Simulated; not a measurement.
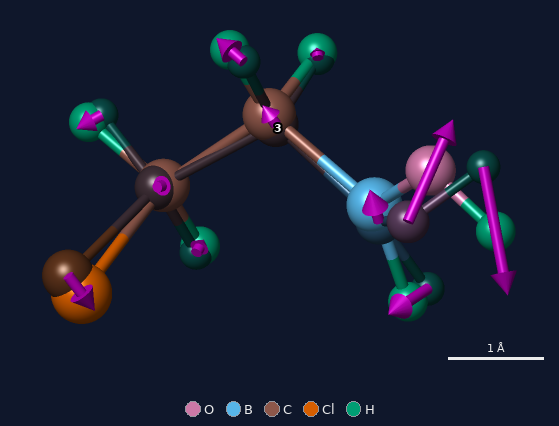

A relaxation of C2H6BClO. The starting structure is drawn faded, the final one solid; purple arrows show the displacements, magnified 2 times. The two geometries are superimposed by the best rigid fit.

The picture is a ball-and-stick view, seen at a tilt.

The run was meant to prepare an end point of a later path (hydrogen shift) calculation, from a guessed geometry; whether the relaxed structure still is that end point isn't judged here.

Theory: RKS PBE-D4/cc-pVDZ. Settings: no spin polarisation; force threshold 0.02 eV/Å; at most 50 steps.

### What did the optimiser do to the structure, and how much energy did it gain?

The atom that moves furthest after the best rigid fit is an H atom (0.69 Å). Largest moves by element: H 0.69 Å, O 0.60 Å, Cl 0.25 Å, B 0.21 Å, C 0.13 Å. Near-neighbour distances that change, for instance: B–O 1.457 → 1.367 Å, C–Cl 1.740 → 1.827 Å, B–H 1.152 → 1.224 Å, C–H 1.169 → 1.110 Å. Among the angles between lasting bonds that change: C–C–H 104.3° → 112.1°, Cl–C–H 113.1° → 105.6°, B–O–H 106.0° → 111.5°. Among other motions, groups turn about B–O by about 85°, B–C by about 25°. The energy falls by 28.2 kcal/mol in 12 geometry steps. The largest force component goes from 3.3 to 0.01 eV/Å.

Cost: the PBE-D4/cc-pVDZ relaxation behind this (11 atoms in its input) took 31 s on 2 threads of Arm Neoverse V1, with a peak memory of 0.15 GiB. Command: `dft run input.yaml --threads 2 --pin off --max-ram 3072MiB --backend cpu --events-out ev --progress --plain --runs-dir out`. The host was shared, so the time is rough. The program was a development build.
